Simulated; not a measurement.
# Run report: Li$_{6}$Ru, geometry relaxation (part 1 of 2)

- system: Li$_{6}$Ru (R-3m, 7 atoms in the cell)
- method: DFT PBE, scalar-relativistic, plane waves, PAW, no spin polarisation

The structure was made by a generator, so it may or may not be a known phase.

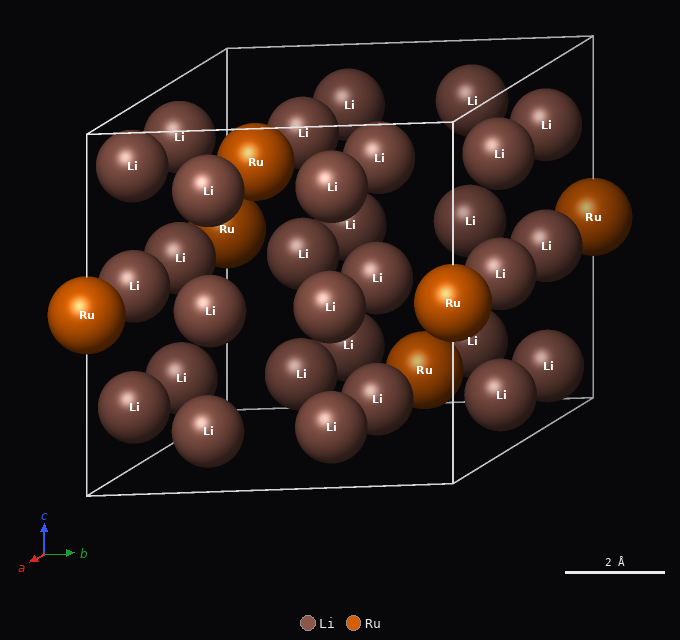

*The input geometry (spheres-only view of the cell 3 times as large as that of the calculation, set on its symmetry axes, seen slightly off an axis). An atom can appear more than once, as a periodic image.*

**Input**
```yaml
crystal:
  lattice:
    - [3.7348403814, 2.1563110996, 2.5164295586]
    - [-3.7348403814, 2.1563110996, 2.5164295586]
    - [0.0, -4.3126221992, 2.5164295586]
  atoms:
    - { symbol: Li, position: [0.1633287326, 0.8366712674, 0.5] }
    - { symbol: Li, position: [0.5, 0.1633287326, 0.8366712674] }
    - { symbol: Li, position: [0.8366712674, 0.5, 0.1633287326] }
    - { symbol: Li, position: [0.8366712674, 0.1633287326, 0.5] }
    - { symbol: Li, position: [0.5, 0.8366712674, 0.1633287326] }
    - { symbol: Li, position: [0.1633287326, 0.5, 0.8366712674] }
    - { symbol: Ru, position: [0.5, 0.5, 0.5] }
basis:
  ecutwfc: 420
kpoints:
  mp_grid: { grid: [12, 12, 12] }
hamiltonian:
  xc: pbe
scf:
  occupations: { method: gaussian, width: 0.1 }
output:
  forces: true
  stress: true
  eigenvalues: true
  write_density: true
  write_potential: true
  elf: true
  volumetric_format: npy
relax:
  adjacent_minimum: "off"
  f_tol: 0.01
  max_steps: 80
  cell: { stress_tol: 0.05 }
```

Launched with:
```bash
dft run input.yaml --threads 1 --pin off --max-ram 2560MiB --backend cpu --events-out ev --progress --plain --runs-dir out
```

**What the program printed**
```
Engine: dft, x86_64-unknown-linux-gnu
Pseudopotentials: kind: paw
Pseudopotential: Li, paw, valence charge 3, recommended cutoff 420 eV (normal), Li.paw
Pseudopotential: Ru, paw, valence charge 16, recommended cutoff 420 eV (normal), Ru.paw
Functional definition: PBE
  parameter kappa = 0.804
  parameter beta = 0.06672455060314922
  exchange = pbe_x(kappa = kappa, mu = beta*pi^2/3)
  correlation = pbe_c(beta = beta)
Crystal: 7 atoms, lattice volume = 121.596 Å³
Basis set: ecut = 420 eV, 2397 PW (Γ), exchange–correlation on 72×72×72 points (8 copies of the dense FFT grid, shifted against one another)
Bands: 24, of which v1, the nominal top of the filled ones, is band 17 counted from 1 (16 counted from 0)
Symmetry: 12 space group operations
Space group: R-3m (ITA 166), of the structure as read, at distance tolerance 5.0e-5 Å
k-points: 189 of 1728
Non-local potential: Li, projectors of the file, l = 0: 3, l = 1: 2, l = 2: 1
Non-local potential: Ru, projectors of the file, l = 0: 3, l = 1: 2, l = 2: 2, l = 3: 1
PAW form: soft (Blöchl's): semilocal exchange-correlation on the pseudo side does not see the compensation charge
PAW one-centre angular grid: Li, 110 points (default); XC on 64 Gauss nodes
PAW one-centre angular grid: Ru, 590 points (default); XC on 64 Gauss nodes
Initial density: superposition of atomic densities (neutral atoms: chi_scale 0, normalization atom), corrected by the library's trained network
Initial wavefunctions: pseudopotential atomic-orbital guess
Functional: x = pbe(κ = 0.804, μ = 0.2195149727645171), c = pbe(β = 0.06672455060314922)
SCF iter   1: F=—  HF=-7103.552158 eV  |F-HF|=—  |Δ(HF+E_count)|=         —  Δρ=6.80e-3  dr2=1.71e-2  ethr=1.77e-3  ⟨swp⟩=5.8  Hψ=18621  notcnv=0
preconditioner: auto → Kerker (q_TF=auto, 2.206 Å⁻¹)  [metal: Δε(μ)=0.009 eV  Ē_g=3.789 eV  σ=0.100 eV  W_gap=0.05  n_scr=24 (ndim 8)  ℏωp=12.6 eV  f_vac=0.000  D(μ)=2.99/eV (n_scr^D=18)]
SCF iter   2: F=—  HF=-7103.552397 eV  |F-HF|=—  |Δ(HF+E_count)|=   2.39e-4  Δρ=3.52e-3  dr2=5.20e-3  ethr=5.02e-5  ⟨swp⟩=1.0  Hψ=6048  notcnv=0
SCF iter   3: F=—  HF=-7103.552420 eV  |F-HF|=—  |Δ(HF+E_count)|=   2.26e-5  Δρ=3.29e-4  dr2=1.47e-4  ethr=1.53e-5  ⟨swp⟩=1.0  Hψ=4199  notcnv=0
SCF iter   4: F=—  HF=-7103.552439 eV  |F-HF|=—  |Δ(HF+E_count)|=   1.92e-5  Δρ=1.52e-4  dr2=4.93e-5  ethr=4.32e-7  ⟨swp⟩=2.1  Hψ=7069  notcnv=0
SCF iter   5: F=—  HF=-7103.552494 eV  |F-HF|=—  |Δ(HF+E_count)|=   5.56e-5  Δρ=5.38e-5  dr2=5.80e-6  ethr=1.45e-7  ⟨swp⟩=1.0  Hψ=4199  notcnv=0
SCF iter   6: F=—  HF=-7103.552494 eV  |F-HF|=—  |Δ(HF+E_count)|=   1.68e-7  Δρ=9.56e-6  dr2=1.14e-7  ethr=1.70e-8  ⟨swp⟩=1.5  Hψ=4474  notcnv=0
SCF iter   7: F=-7103.552494 eV  HF=-7103.552494 eV  |F-HF|=1.91e-8  |Δ(HF+E_count)|=   1.74e-8  Δρ=3.97e-6  dr2=3.42e-8  ethr=2.94e-10  ⟨swp⟩=10.2  Hψ=27217  notcnv=0
SCF 1 converged in 7 iterations: F = -7103.552494 eV  dr2 = 3.42e-8
  greatest PAW one-centre occupation: 1.000 electrons in one spin orbital (limit 2), on the Li atom at site 5 (counted from 0), in its partial waves of l = 0
relax step   1: F+E_penalty+E_count = -7103.55249413 eV  Δ(F+E_penalty+E_count) = +0.000e0 eV  max|allowed force component| = 2.992e-3 eV/Å  Δτ_max = 0.0000 Å  P = +0.190 GPa  Ω = 121.596 Å³  (7 SCF iters, dr2 threshold 1.00e-7 eV, accepted)
Crystal: 7 atoms, lattice volume = 122.364 Å³
Basis set: ecut = 420 eV, 2409 PW (Γ), exchange–correlation on 72×72×72 points (8 copies of the dense FFT grid, shifted against one another)
Initial density: handed on by an earlier stage of this run
Initial wavefunctions: those handed on with the density
iter 1 solved again at ethr=1.59e-5 eV; its pass at ethr=3.10e-3 eV (dr2=5.41e-3 eV) is discarded
SCF iter   1: F=—  HF=-7103.553502 eV  |F-HF|=—  |Δ(HF+E_count)|=         —  Δρ=1.42e-3  dr2=5.95e-3  ethr=1.59e-5  ⟨swp⟩=2.0  Hψ=18953  notcnv=0
preconditioner: auto → Kerker (q_TF=auto, 2.204 Å⁻¹)  [metal: Δε(μ)=0.009 eV  Ē_g=3.785 eV  σ=0.100 eV  W_gap=0.05  n_scr=24 (ndim 8)  ℏωp=12.6 eV  f_vac=0.000  D(μ)=2.92/eV (n_scr^D=18)]
SCF iter   2: F=—  HF=-7103.553166 eV  |F-HF|=—  |Δ(HF+E_count)|=   3.37e-4  Δρ=6.49e-4  dr2=1.34e-3  ethr=1.59e-5  ⟨swp⟩=1.0  Hψ=4536  notcnv=0
SCF iter   3: F=—  HF=-7103.553069 eV  |F-HF|=—  |Δ(HF+E_count)|=   9.67e-5  Δρ=7.10e-5  dr2=8.90e-6  ethr=3.93e-6  ⟨swp⟩=1.0  Hψ=4536  notcnv=0
SCF iter   4: F=—  HF=-7103.553123 eV  |F-HF|=—  |Δ(HF+E_count)|=   5.37e-5  Δρ=1.38e-5  dr2=3.50e-7  ethr=2.62e-8  ⟨swp⟩=2.3  Hψ=6127  notcnv=0
iter 5 did not close the SCF: its close was put off for the readings that it lacked (scf_convergence_deferred on its scf_iter line)
SCF iter   5: F=-7103.553123 eV  HF=-7103.553123 eV  |F-HF|=8.67e-9  |Δ(HF+E_count)|=  8.19e-12  Δρ=3.87e-6  dr2=3.47e-8  ethr=1.03e-9  ⟨swp⟩=1.0  Hψ=4541  notcnv=0
SCF iter   6: F=-7103.553123 eV  HF=-7103.553123 eV  |F-HF|=1.04e-9  |Δ(HF+E_count)|=   1.54e-9  Δρ=1.11e-6  dr2=3.91e-9  ethr=1.02e-10  ⟨swp⟩=5.0  Hψ=21602  notcnv=0
SCF 2 converged in 6 iterations: F = -7103.553123 eV  dr2 = 3.91e-9
relax step   2: F+E_penalty+E_count = -7103.55312252 eV  Δ(F+E_penalty+E_count) = -6.284e-4 eV  max|allowed force component| = 4.115e-4 eV/Å  Δτ_max = 0.0024 Å  P = +0.069 GPa  Ω = 122.364 Å³  energy of the carried Pulay correction = -3.647e-5 eV  (6 SCF iters, dr2 threshold 1.27e-7 eV, accepted)
Crystal: 7 atoms, lattice volume = 122.814 Å³
Basis set: ecut = 420 eV, 2433 PW (Γ), exchange–correlation on 72×72×72 points (8 copies of the dense FFT grid, shifted against one another)
iter 1 solved again at ethr=4.62e-6 eV; its pass at ethr=3.10e-3 eV (dr2=1.57e-3 eV) is discarded
SCF iter   1: F=—  HF=-7103.553272 eV  |F-HF|=—  |Δ(HF+E_count)|=         —  Δρ=7.69e-4  dr2=1.72e-3  ethr=4.62e-6  ⟨swp⟩=2.0  Hψ=18486  notcnv=0
preconditioner: auto → Kerker (q_TF=auto, 2.203 Å⁻¹)  [metal: Δε(μ)=0.008 eV  Ē_g=3.771 eV  σ=0.100 eV  W_gap=0.05  n_scr=24 (ndim 8)  ℏωp=12.5 eV  f_vac=0.000  D(μ)=2.96/eV (n_scr^D=18)]
SCF iter   2: F=—  HF=-7103.553175 eV  |F-HF|=—  |Δ(HF+E_count)|=   9.62e-5  Δρ=3.49e-4  dr2=3.79e-4  ethr=4.62e-6  ⟨swp⟩=1.0  Hψ=4536  notcnv=0
SCF iter   3: F=—  HF=-7103.553147 eV  |F-HF|=—  |Δ(HF+E_count)|=   2.81e-5  Δρ=3.93e-5  dr2=2.68e-6  ethr=1.11e-6  ⟨swp⟩=1.0  Hψ=4536  notcnv=0
SCF iter   4: F=—  HF=-7103.553198 eV  |F-HF|=—  |Δ(HF+E_count)|=   5.01e-5  Δρ=8.49e-6  dr2=1.52e-7  ethr=7.88e-9  ⟨swp⟩=2.1  Hψ=5927  notcnv=0
SCF iter   5: F=—  HF=-7103.553198 eV  |F-HF|=—  |Δ(HF+E_count)|=   3.66e-9  Δρ=2.50e-6  dr2=2.04e-8  ethr=4.46e-10  ⟨swp⟩=1.0  Hψ=4536  notcnv=0
SCF iter   6: F=-7103.553198 eV  HF=-7103.553198 eV  |F-HF|=1.26e-9  |Δ(HF+E_count)|=   1.57e-9  Δρ=8.16e-7  dr2=2.80e-9  ethr=4.44e-11  ⟨swp⟩=6.0  Hψ=19730  notcnv=0
SCF 3 converged in 6 iterations: F = -7103.553198 eV  dr2 = 2.80e-9
relax step   3: F+E_penalty+E_count = -7103.55319752 eV  Δ(F+E_penalty+E_count) = -7.500e-5 eV  max|allowed force component| = 1.146e-3 eV/Å  Δτ_max = 0.0009 Å  P = -0.003 GPa  Ω = 122.814 Å³  energy of the carried Pulay correction = -5.798e-5 eV  (6 SCF iters, dr2 threshold 1.51e-8 eV, accepted)
Initial wavefunctions: pseudopotential atomic-orbital guess (no wavefunctions were taken with the density)
iter 1 solved again at ethr=3.57e-7 eV; its pass at ethr=3.10e-3 eV (dr2=1.21e-4 eV) is discarded
SCF iter   1: F=—  HF=-7103.553162 eV  |F-HF|=—  |Δ(HF+E_count)|=         —  Δρ=6.15e-5  dr2=1.12e-7  ethr=3.57e-7  ⟨swp⟩=2.9  Hψ=28619  notcnv=0
eigensolver tolerance schedule: the retry pair's looser diagonalisation over-reported the residual by 1077.12 of it (diagonalisation noise at 0.14 of the residual, at the tolerance the schedule requests for it); recorded, not acted on — ethr = c·dr2/N_el stays at c = 1.0e-1
preconditioner: auto → Kerker (q_TF=auto, 2.203 Å⁻¹)  [metal: Δε(μ)=0.007 eV  Ē_g=3.769 eV  σ=0.100 eV  W_gap=0.04  n_scr=24 (ndim 8)  ℏωp=12.5 eV  f_vac=0.000  D(μ)=2.98/eV (n_scr^D=18)]
SCF iter   2: F=—  HF=-7103.553243 eV  |F-HF|=—  |Δ(HF+E_count)|=   8.09e-5  Δρ=3.11e-5  dr2=2.94e-8  ethr=3.31e-10  ⟨swp⟩=2.0  Hψ=7809  notcnv=0
SCF iter   3: F=—  HF=-7103.553253 eV  |F-HF|=—  |Δ(HF+E_count)|=   1.01e-5  Δρ=1.72e-6  dr2=5.24e-9  ethr=8.65e-11  ⟨swp⟩=2.0  Hψ=7580  notcnv=0
SCF iter   4: F=—  HF=-7103.553253 eV  |F-HF|=—  |Δ(HF+E_count)|=   1.56e-8  Δρ=7.40e-7  dr2=2.11e-9  ethr=1.54e-11  ⟨swp⟩=1.0  Hψ=4536  notcnv=0
iter 5 did not close the SCF: its close was put off for the readings that it lacked (scf_convergence_deferred on its scf_iter line)
SCF iter   5: F=-7103.553253 eV  HF=-7103.553253 eV  |F-HF|=1.55e-11  |Δ(HF+E_count)|=  3.80e-10  Δρ=1.74e-7  dr2=6.14e-11  ethr=6.22e-12  ⟨swp⟩=1.0  Hψ=4537  notcnv=0
SCF iter   6: F=-7103.553253 eV  HF=-7103.553253 eV  |F-HF|=2.55e-11  |Δ(HF+E_count)|=  8.19e-12  Δρ=1.20e-7  dr2=3.65e-11  ethr=1.00e-12  ⟨swp⟩=4.1  Hψ=17780  notcnv=0
SCF 4 converged in 6 iterations: F = -7103.553253 eV  dr2 = 3.65e-11
relax step   4: F+E_penalty+E_count = -7103.55325340 eV  Δ(F+E_penalty+E_count) = -5.588e-5 eV  max|allowed force component| = 1.164e-3 eV/Å  Δτ_max = 0.0000 Å  P = -0.004 GPa  Ω = 122.814 Å³  stress off target by 9.49e-3 GPa  SCF on the basis re-selected at this cell (its energy is not comparable with the rows above)  (6 SCF iters)
```

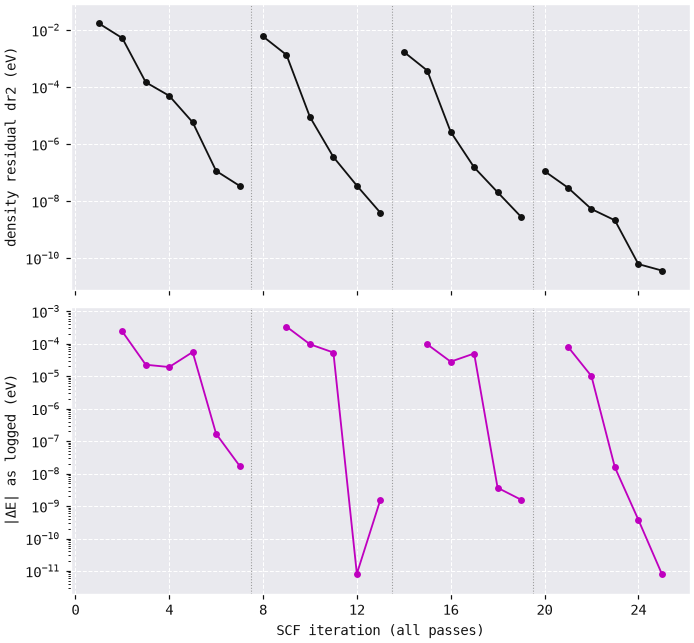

*Convergence of the self-consistent field: density residual dr2 and size of the energy change against the SCF iteration. The dotted lines part the SCF passes of the relaxation: geometry steps, rejected trials and re-solves on a re-selected basis.*

The passes take 7, 6, 6 and 6 iterations.

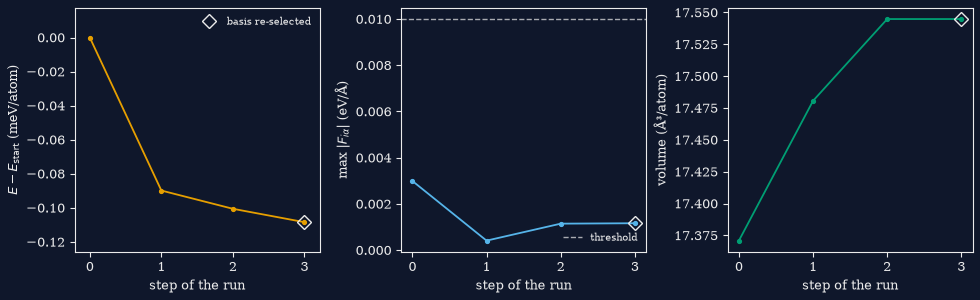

*Progress of the relaxation, step by step (the first geometry is step 0 here and step 1 in the log).*

After 2 geometry steps the energy has fallen by 0.1 meV per atom. The largest force component goes from 0.003 to 0.0012 eV/Å. Pressure: 0.19 GPa at the start and 0.00 GPa at the end. The atoms keep their places relative to the cell (all moves are under 0.005 Å). A last SCF at the same geometry on a re-selected plane-wave basis shifts the energy by next to nothing (0.0 meV per atom).

The PBE cell relaxation behind this (7 atoms in its input) took 85 s (wall time) on one thread of Intel Xeon Platinum 8375C (Ice Lake), with a peak memory of 0.77 GiB. The host was shared, so the time is rough. The program was a development build.
